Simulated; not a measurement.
# Calculations on CH₅BrOSi

### Relaxation

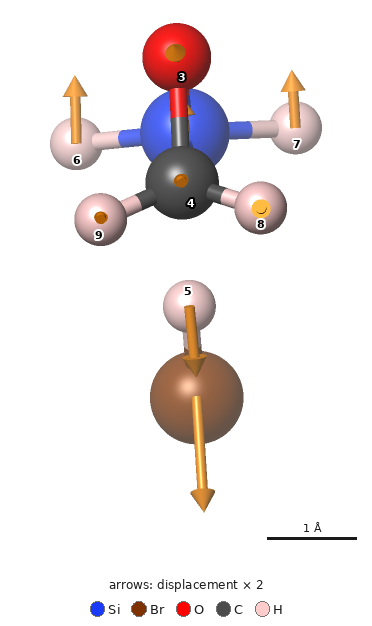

A relaxation of CH₅BrOSi (started from a transition state, displaced along its imaginary mode). The starting structure is drawn; orange arrows show the displacements, 2 times their true length. The two geometries are superimposed by the best rigid fit.

Style: ball-and-stick. Shown from a free direction.

All numbers below come from an electronic-structure code, RKS PBE0-D4/def2-TZVP. (force threshold 0.005 eV/Å; at most 200 steps)

Which element moves most?

Answer. Bromine: up to 0.69 Å, against 0.42 Å for hydrogen.

What happened in the run?

Answer. Over 12 accepted moves (13 points after the start) the energy falls by 30.2 kJ/mol. Largest force component: 1.9 eV/Å at the start, 0.0039 eV/Å at the end. The line search rejected the trial step at point 10 of the run, counted from 0. The largest move after the best rigid fit is that of the Br atom, 0.69 Å. By element the largest moves are Br 0.69 Å, H 0.42 Å, Si 0.22 Å, O 0.14 Å, C 0.07 Å. Some distances before and after: Br–Si 3.066 → 3.902 Å, H–Si 2.007 → 2.615 Å, O–Si 1.617 → 1.658 Å, Br–H 1.404 → 1.439 Å. Among the angles between lasting bonds that change: Si–C–H 119.8° → 121.9°, O–C–H 115.0° → 112.9°.

### Relaxation

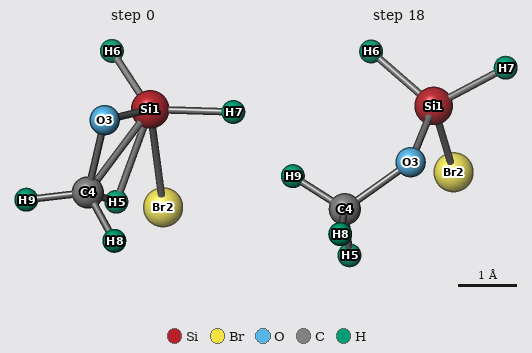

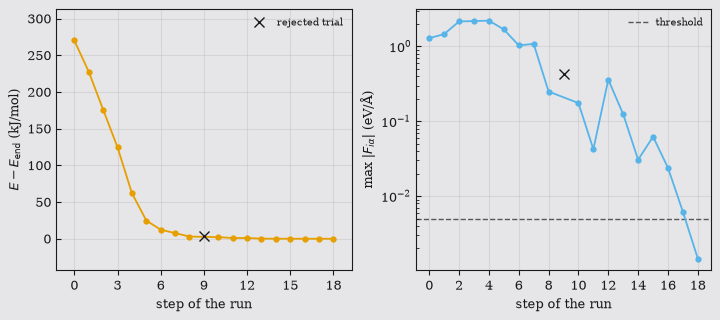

First and last geometry of a relaxation of CH₅BrOSi (started from a transition state, displaced along its imaginary mode), with the history of the run. A ball-and-stick model, seen from a free direction.

Computed with RKS PBE0-D4/def2-TZVP.

Input
```yaml
crystal:
  periodic: [false, false, false]
  atoms:
    - {symbol: Si, position_ang: [-0.195345, 0.890545, 0.422388]}
    - {symbol: Br, position_ang: [0.480580, 1.078255, -2.200251]}
    - {symbol: O, position_ang: [-0.328734, -0.466447, 1.416522]}
    - {symbol: C, position_ang: [0.036473, -1.068150, 0.145091]}
    - {symbol: H, position_ang: [0.241236, -0.288529, -0.785818]}
    - {symbol: H, position_ang: [-1.508045, 1.478424, 0.220985]}
    - {symbol: H, position_ang: [0.994930, 1.666195, 0.795676]}
    - {symbol: H, position_ang: [1.021781, -1.543893, 0.187941]}
    - {symbol: H, position_ang: [-0.743075, -1.746401, -0.202534]}
basis:
  gaussian: {orbitals: def2-TZVP}
hamiltonian: {xc: pbe0, dispersion: d4}
relax: {f_tol: 0.005, max_steps: 200}
```

Launched with:
```bash
dft run in.yaml --threads 4 --pin off --events-out ev --progress --plain --max-ram 9574MiB
```

Question: Did the run converge, and what did it change?

Answer: It converged. The largest move after the best rigid fit is that of H5, 1.19 Å. Largest moves by element: H 1.19 Å, O 1.18 Å, Br 0.76 Å, Si 0.47 Å, C 0.34 Å. Near-neighbour distances that change, for instance: Br2–H5 1.981 → 3.335 Å, Si1–H5 1.744 → 3.041 Å, Si1–C4 1.992 → 2.691 Å, Si1–Br2 2.715 → 2.226 Å. Bonds break: Si1–H5 (1.74 → 3.04 Å). Among the angles between lasting bonds that change: Si1–O3–C4 78.3° → 124.5°, Br2–Si1–O3 130.1° → 111.0°, Br2–Si1–H7 90.4° → 108.6°. Among other motions, torsion angles change about O3–C4 by about 70°, Si1–O3 by about 60°. Over 17 accepted moves (18 points after the start) the energy falls by 270.2 kJ/mol. Largest force component: 1.3 eV/Å at the start, 0.0015 eV/Å at the end. The line search rejected the trial step at point 9 of the run, counted from 0. The run took 64 s on 4 threads of Arm Neoverse V1, on a shared host.

| step | E − E(0), kJ/mol | largest force component, eV/Å | note |
| --- | --- | --- | --- |
| 0 | 0.00 | 1.2872 |  |
| 1 | -42.48 | 1.4611 |  |
| 2 | -94.14 | 2.1528 |  |
| 3 | -145.50 | 2.1811 |  |
| 4 | -208.06 | 2.2087 |  |
| 5 | -245.42 | 1.6865 |  |
| 6 | -257.89 | 1.0320 |  |
| 7 | -262.58 | 1.0813 |  |
| 8 | -267.21 | 0.2495 |  |
| 9 | -267.10 | 0.4239 | rejected |
| 10 | -268.07 | 0.1751 |  |
| 11 | -269.19 | 0.0423 |  |
| 12 | -269.24 | 0.3600 |  |
| 13 | -270.07 | 0.1241 |  |
| 14 | -270.20 | 0.0306 |  |
| 15 | -270.21 | 0.0622 |  |
| 16 | -270.24 | 0.0239 |  |
| 17 | -270.24 | 0.0062 |  |
| 18 | -270.24 | 0.0015 |  |

### Reaction

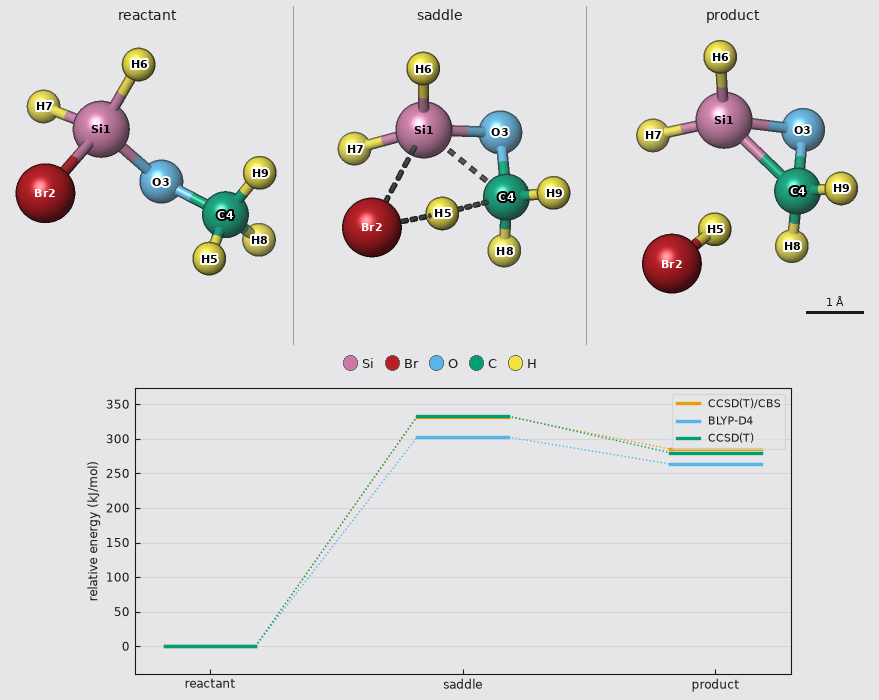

A reaction step of CH₅BrOSi, with its energy diagram. Style: ball-and-stick. Shown from a free direction. Dashed sticks mark bonds that form or break.

Stationary points at PBE0-D4/def2-TZVP, single-point energies with CCSD(T)/CBS, BLYP-D4, CCSD(T) (def2-TZVPP where no basis is named). The energies are electronic, without zero-point or thermal terms, and both ends are the minima reached downhill from the saddle, with any fragments still in contact. CCSD(T)/CBS stands for a frozen-core estimate: MP2 correlation extrapolated from def2-TZVPP and def2-QZVPP, CCSD(T) minus MP2 from the smaller set.

What happens, and what does it cost?

Counted by bonded pieces, the reactant holds CH₅BrOSi and the product holds CH₄OSi + HBr. From the reactant over the saddle to the product, bonds form: Si1–C4 (2.69 → 1.90 → 1.82 Å), Br2–H5 (3.33 → 1.69 → 1.44 Å). Bonds break: Si1–Br2 (2.23 → 2.89 → 3.90 Å), C4–H5 (1.09 → 1.59 → 2.30 Å). The saddle has one imaginary mode, 819i cm⁻¹. With CCSD(T)/CBS the barrier is 331.6 kJ/mol from the reactant and 46.4 kJ/mol from the product, and the product lies 285.2 kJ/mol above the reactant. By Pauling bond orders of the changing bonds the saddle lies closer to the product, the higher end, as Hammond's postulate suggests.

```csv
level,barrier from the reactant (kJ/mol),barrier from the product (kJ/mol),the product less the reactant (kJ/mol)
CCSD(T)/CBS,331.6,46.4,285.2
BLYP-D4,302.4,38.8,263.6
CCSD(T),333.1,53.2,279.9
```

Against CCSD(T)/CBS, CCSD(T) comes closest on the barrier from the reactant (+1.5 kJ/mol) and BLYP-D4 misses most (−29.2 kJ/mol).
